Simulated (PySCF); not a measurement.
**Run report: C$_{3}$H$_{8}$O, geometry relaxation**

- system: C$_{3}$H$_{8}$O
- method: PBE0-D3(BJ)/def2-SVP geometry optimisation from a GFN2-xTB Hessian, gas phase (PySCF 2.14.0)

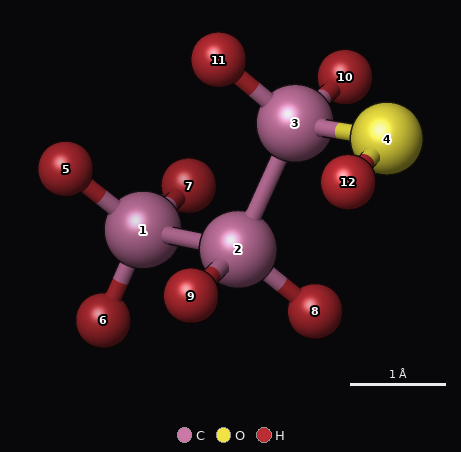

**Figure 1.** The starting structure (ball-and-stick view, seen at a tilt; atoms are numbered from 1 in the order of the input). Bond lengths as drawn: C–C 1.52 to 1.53 Å, C–H 1.09 to 1.10 Å, C–O 1.41 Å and H–O 0.96 Å.

Key numbers

| quantity | value |
| --- | --- |
| outcome | converged |
| total energy | −193.985998 hartree |
| hardware | 1 CPU thread, shared host |
| wall time | 12 s |
| peak memory | 0.37 GiB |

Input file
```
{"job": {"kind": "geom", "xc": "PBE0", "basis": "def2-SVP", "d3": "d3bj", "grid": 1, "maxiter": 40}, "charge": 0, "multiplicity": 1}
C     -1.487370    -0.186494    -0.274726
C      0.008475    -0.469691    -0.305331
C      0.804554     0.639482     0.383361
O      2.196086     0.429084     0.332026
H     -1.839677    -0.105352     0.751419
H     -2.035740    -0.987525    -0.764122
H     -1.709275     0.746568    -0.787202
H      0.350002    -0.557293    -1.338667
H      0.211470    -1.420812     0.196337
H      0.637143     1.592617    -0.123792
H      0.470193     0.740656     1.427164
H      2.395339    -0.421926     0.738123
```

The first line tells a small driver script what to run in PySCF; the rest is the geometry in Å.

Launch command:
```bash
OMP_NUM_THREADS=1 python <driver script> task.json out
```

The program's output
```
step      E/eV     max force
  0     -5278.59718   0.9596
  1     -5278.62703   0.2013
  2     -5278.62788   0.0196
```

Trajectory as extended XYZ (Å, eV, eV/Å), 3 frames, from step=0 to step=2
```
12
Properties=species:S:1:pos:R:3:forces:R:3 step=0 energy=-5278.59718
C    -1.4874   -0.1865   -0.2747    0.6380  -0.2640  -0.0330
C     0.0085   -0.4697   -0.3053   -0.2810   0.7750   0.3200
C     0.8046    0.6395    0.3834    0.5430  -0.7680  -0.1900
O     2.1961    0.4291    0.3320    0.0100   0.0180  -0.0740
H    -1.8397   -0.1054    0.7514   -0.2440   0.0510   0.4110
H    -2.0357   -0.9875   -0.7641   -0.3260  -0.2680  -0.1790
H    -1.7093    0.7466   -0.7872   -0.1780   0.3980  -0.2150
H     0.3500   -0.5573   -1.3387    0.2100  -0.0890  -0.2930
H     0.2115   -1.4208    0.1963    0.1310  -0.3180   0.1150
H     0.6371    1.5926   -0.1238   -0.1710   0.2850  -0.0770
H     0.4702    0.7407    1.4272   -0.2330   0.1220   0.2170
H     2.3953   -0.4219    0.7381   -0.0980   0.0590  -0.0010
12
Properties=species:S:1:pos:R:3:forces:R:3 step=1 energy=-5278.62703
C    -1.4856   -0.1880   -0.2797   -0.1020   0.0580   0.0270
C     0.0072   -0.4572   -0.2947    0.1090  -0.1300  -0.0570
C     0.8239    0.6275    0.3871   -0.1150   0.1650   0.0090
O     2.2064    0.4228    0.3052    0.0050  -0.0390   0.0050
H    -1.8689   -0.0943    0.7509    0.0130  -0.0040  -0.0410
H    -2.0502   -0.9962   -0.7693    0.0250   0.0160   0.0120
H    -1.7286    0.7506   -0.8062    0.0100  -0.0360   0.0200
H     0.3734   -0.5623   -1.3319   -0.0190   0.0060   0.0600
H     0.2161   -1.4251    0.2028   -0.0080   0.0470  -0.0310
H     0.6231    1.5982   -0.1027    0.0310  -0.0730   0.0380
H     0.4810    0.7398    1.4396    0.0340  -0.0130  -0.0410
H     2.4035   -0.4166    0.7336    0.0170   0.0040  -0.0020
12
Properties=species:S:1:pos:R:3:forces:R:3 step=2 energy=-5278.62788
C    -1.4870   -0.1891   -0.2763   -0.0060   0.0030  -0.0060
C     0.0084   -0.4568   -0.2991   -0.0010  -0.0040   0.0030
C     0.8224    0.6311    0.3829    0.0020  -0.0150   0.0080
O     2.2055    0.4163    0.3094    0.0070  -0.0130   0.0060
H    -1.8662   -0.1031    0.7549    0.0010   0.0000  -0.0010
H    -2.0496   -0.9957   -0.7692    0.0020   0.0040   0.0030
H    -1.7322    0.7512   -0.7963   -0.0010  -0.0060   0.0030
H     0.3702   -0.5575   -1.3361    0.0000  -0.0020   0.0010
H     0.2216   -1.4233    0.1952    0.0000   0.0070  -0.0020
H     0.6328    1.5981   -0.1116   -0.0030   0.0080  -0.0040
H     0.4776    0.7474    1.4326    0.0030   0.0000  -0.0030
H     2.3977   -0.4192    0.7482   -0.0040   0.0170  -0.0090
```

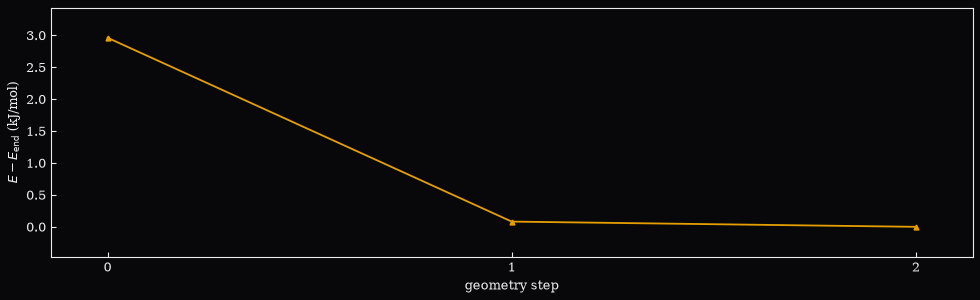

**Figure 2.** Progress of the relaxation, step by step (steps are counted from 0).

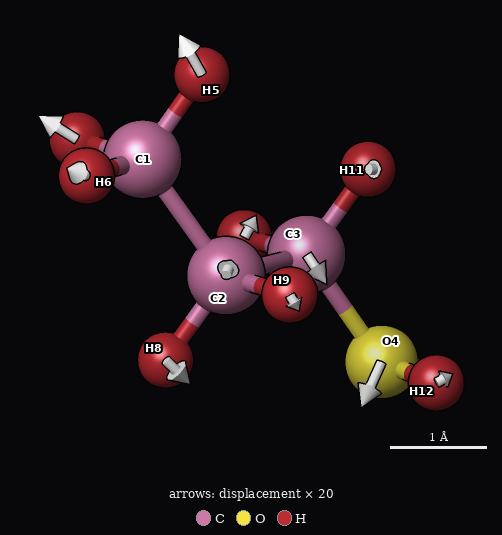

**Figure 3.** The starting structure with the displacements as white arrows, magnified 20 times (ball-and-stick view, seen at a tilt). The two geometries are laid on each other by the best rigid fit. The atom that moves furthest after the best rigid fit is O4 (0.028 Å). By element the largest moves are O 0.028 Å, H 0.027 Å, C 0.020 Å. Among the contacts that change: C1–H5 1.088 → 1.102 Å, C2–H9 1.094 → 1.106 Å, C3–H11 1.101 → 1.111 Å, C2–C3 1.529 → 1.520 Å. After 2 geometry steps the energy has fallen by 2.96 kJ/mol. Largest force component: 0.78 eV/Å at the start, 0.017 eV/Å at the end. (Atoms are counted from 1 in the order of the input.)

Hardware: one thread of Arm Neoverse N1. The machine was shared with other jobs.
